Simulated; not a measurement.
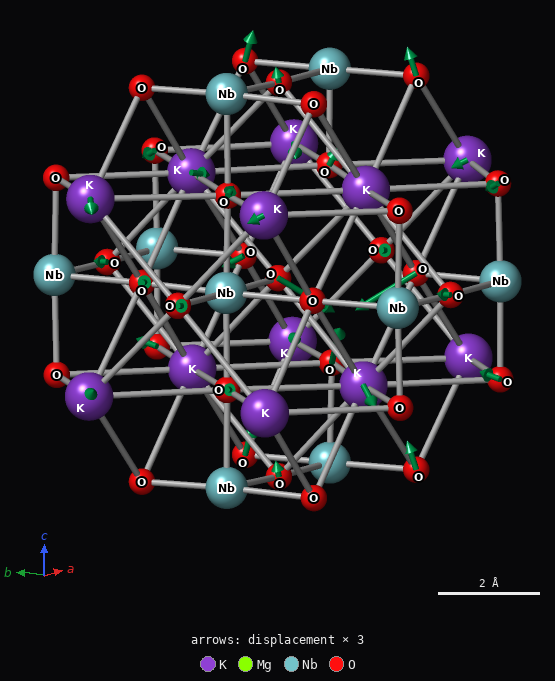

This is a relaxation of a defect cell of composition K$_{8}$MgNb$_{6}$O$_{24}$. The starting structure is drawn; green arrows show the displacements, 3 times their true length.

A ball-and-stick model of the atoms within 5.0 Å of the atom that moves most (axes of the cell of the calculation (origin shifted)), seen from a free direction.

The atoms of the start lie slightly off their symmetric places, so part of the fall in energy undoes that.

Theory: DFT, PBEsol, PAW, plane waves.

The input:
```yaml
crystal:
  lattice:
    - [7.972960, 0.000000, 0.000000]
    - [0.000000, 7.972960, 0.000000]
    - [0.000000, 0.000000, 7.972960]
  atoms:
    - { symbol: K, position: [0.994272, 0.001515, 0.999472] }
    - { symbol: K, position: [0.999443, 0.001845, 0.500234] }
    - { symbol: K, position: [0.997592, 0.494935, 0.996941] }
    - { symbol: K, position: [0.998254, 0.502275, 0.499718] }
    - { symbol: K, position: [0.503608, 0.004097, 0.000997] }
    - { symbol: K, position: [0.499422, 0.005591, 0.500097] }
    - { symbol: K, position: [0.500622, 0.497104, 0.002158] }
    - { symbol: K, position: [0.506325, 0.497791, 0.498975] }
    - { symbol: Mg, position: [0.243160, 0.247984, 0.249453], spin: 0.308 }
    - { symbol: Nb, position: [0.250220, 0.252252, 0.749864] }
    - { symbol: Nb, position: [0.254909, 0.752303, 0.246983] }
    - { symbol: Nb, position: [0.749371, 0.246521, 0.247558] }
    - { symbol: Nb, position: [0.752804, 0.256703, 0.752224] }
    - { symbol: Nb, position: [0.748798, 0.752447, 0.254155] }
    - { symbol: Nb, position: [0.746311, 0.752776, 0.749616] }
    - { symbol: O, position: [0.247583, 0.258118, 0.997855], spin: 0.308 }
    - { symbol: O, position: [0.246586, 0.251011, 0.501482], spin: 0.308 }
    - { symbol: O, position: [0.248240, 0.750200, 0.003485], spin: 0.308 }
    - { symbol: O, position: [0.251371, 0.744303, 0.501898], spin: 0.308 }
    - { symbol: O, position: [0.749041, 0.249528, 0.999820] }
    - { symbol: O, position: [0.750383, 0.248418, 0.499326] }
    - { symbol: O, position: [0.753141, 0.751564, 0.995838] }
    - { symbol: O, position: [0.748292, 0.751079, 0.503365] }
    - { symbol: O, position: [0.001796, 0.249000, 0.252374], spin: 0.308 }
    - { symbol: O, position: [0.997210, 0.247717, 0.751103] }
    - { symbol: O, position: [0.002175, 0.750707, 0.247562] }
    - { symbol: O, position: [0.998133, 0.750804, 0.751712], spin: 0.308 }
    - { symbol: O, position: [0.501822, 0.250737, 0.249274], spin: 0.308 }
    - { symbol: O, position: [0.499969, 0.250026, 0.743849] }
    - { symbol: O, position: [0.504582, 0.749887, 0.250034] }
    - { symbol: O, position: [0.502691, 0.748843, 0.751259], spin: 0.308 }
    - { symbol: O, position: [0.255780, 0.999427, 0.245852], spin: 0.308 }
    - { symbol: O, position: [0.251666, 0.001643, 0.751245], spin: 0.308 }
    - { symbol: O, position: [0.253242, 0.499439, 0.250397], spin: 0.308 }
    - { symbol: O, position: [0.253395, 0.500408, 0.749065], spin: 0.308 }
    - { symbol: O, position: [0.750233, 0.000229, 0.248998] }
    - { symbol: O, position: [0.749515, 0.999175, 0.753827] }
    - { symbol: O, position: [0.747808, 0.497942, 0.249631] }
    - { symbol: O, position: [0.750561, 0.503145, 0.749691] }
  symmetry: { detect: false }
kpoints:
  mp_grid: { grid: [1, 1, 1], shift: [0.25, 0.25, 0.25] }
hamiltonian:
  xc: pbesol
magnetization:
  spin_polarized: true
  initial_magnetization: 4
  spin_locking: { lock_magnetization: hard }
scf:
  occupations: { method: fermi_dirac, width: 0.01 }
relax:
  f_tol: 0.03
  max_steps: 80
  escape_saddle: false
  adjacent_minimum: "off"
output:
  forces: true
  eigenvalues: true
  populations: true
```

Command:
```bash
dft run in.yaml --threads 8 --pin off --max-ram 118750MiB --runs-dir r --events-out ev --progress --plain --backend cuda --devices 0, --max-vram 170GiB
```

**Which element moves most?**

Oxygen: up to 0.48 Å, against 0.22 Å for potassium.

**What did the optimiser do to the structure, and how much energy did it gain?**

The largest moves, 0.48 Å, are those of O27 and O35. O27 goes roughly along [1 −1 −1]. Largest moves by element: O 0.48 Å, K 0.22 Å, Nb 0.09 Å, Mg 0.05 Å. The cell doesn't change. Among the contacts that change: Nb10–O35 1.979 → 2.378 Å, Nb15–O27 2.008 → 2.401 Å, Nb11–O19 2.034 → 2.381 Å, K1–O27 2.810 → 3.114 Å. Bond angles that change, for instance: K3–O35–K8 178.6° → 160.8°, K2–O19–K8 178.2° → 160.8°, K2–O27–K3 178.7° → 162.5°. After 21 geometry steps the energy has fallen by 1.427 eV per cell of the calculation. Largest force component: 2.1 eV/Å at the start, 0.017 eV/Å at the end. The program noted that the starting moments weren't kept. The run took 29 s on 1 × NVIDIA GB200 with 8 threads of Arm Neoverse-V2, peak memory 1.7 GiB.

Limits of the set-up: the periodic images lie only 8.0 Å apart, so the values are limited by the cell's size.
